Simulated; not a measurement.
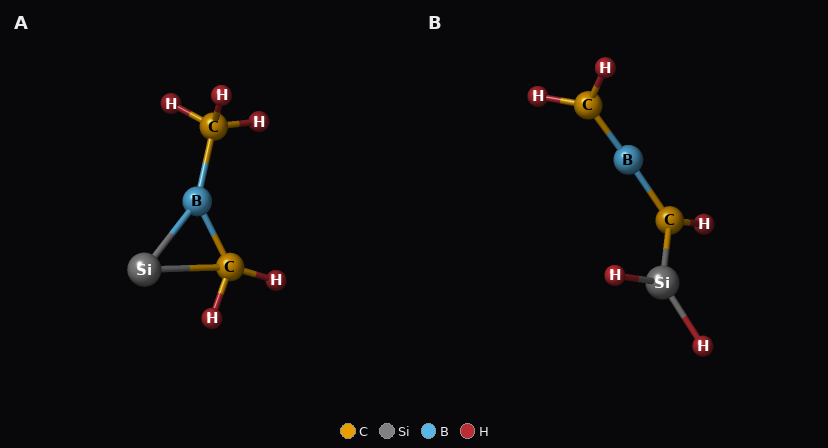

2 stationary structures of one formula. Geometries: PBE0-D4/def2-TZVP. Electronic energies: ωB97M-V/def2-TZVPP, without zero-point energy. No frequency run is at hand to confirm each as a minimum. Each is one conformer, not always the lowest.

Question: Which is lowest in energy, and by how much?

Answer: A is lowest; B lies 8.7 kcal/mol above it.

Timing: of two timed runs behind this (wB97M-V/def2-TZVPP; inputs of 9 atoms), the shorter took 7.5 s of wall time and the longer 8.5 s, on 2 threads of Arm Neoverse V2. The hosts were shared, and the program was a development build.
